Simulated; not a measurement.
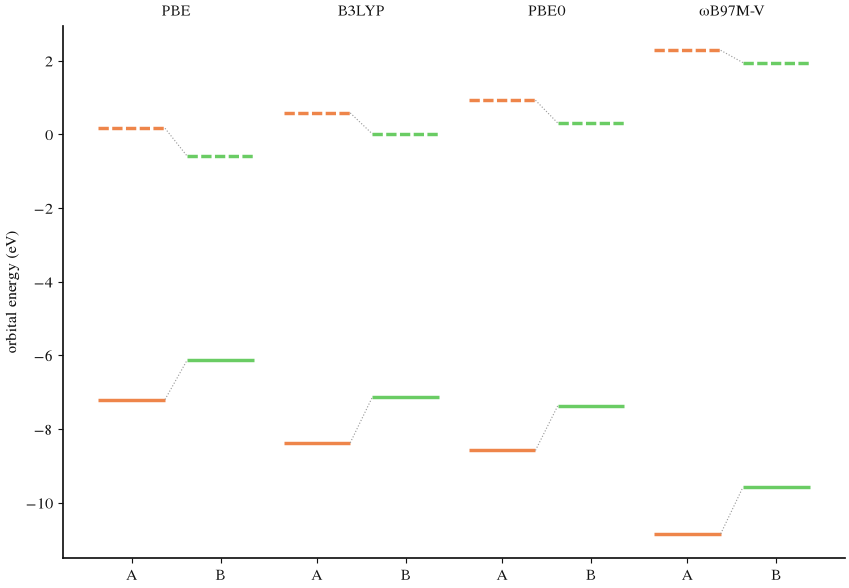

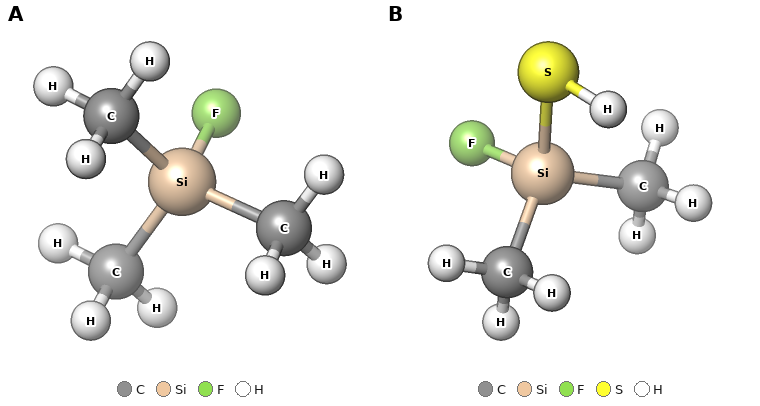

One change: A, C₃H₉FSi (SMILES C[Si](C)(C)F), becomes B, C₂H₇FSSi (SMILES C[Si](C)(F)S). CH₃ on Si is replaced by SH. HOMO (solid) and LUMO (dashed) computed in def2-TZVPP at PBE0-D4/def2-TZVP geometries, both minima by their frequencies, gas phase. Empty levels above zero depend strongly on the basis.

What does the change do to HOMO and LUMO?

PBE: the HOMO rises by 1.08 eV, the LUMO falls by 0.76 eV, and the separation goes from 7.36 to 5.53 eV. B3LYP: the HOMO rises by 1.25 eV, the LUMO falls by 0.57 eV, and the separation goes from 8.95 to 7.13 eV. PBE0: the HOMO rises by 1.21 eV, the LUMO falls by 0.62 eV, and the separation goes from 9.50 to 7.68 eV. ωB97M-V: the HOMO rises by 1.26 eV, the LUMO falls by 0.33 eV, and the separation goes from 13.12 to 11.52 eV.

Do the functionals agree on the effect?

They agree on the direction for both levels; the HOMO shift lies between 1.08 and 1.26 eV and the LUMO shift between −0.76 and −0.33 eV, while the separations themselves differ by up to 6.0 eV between functionals.
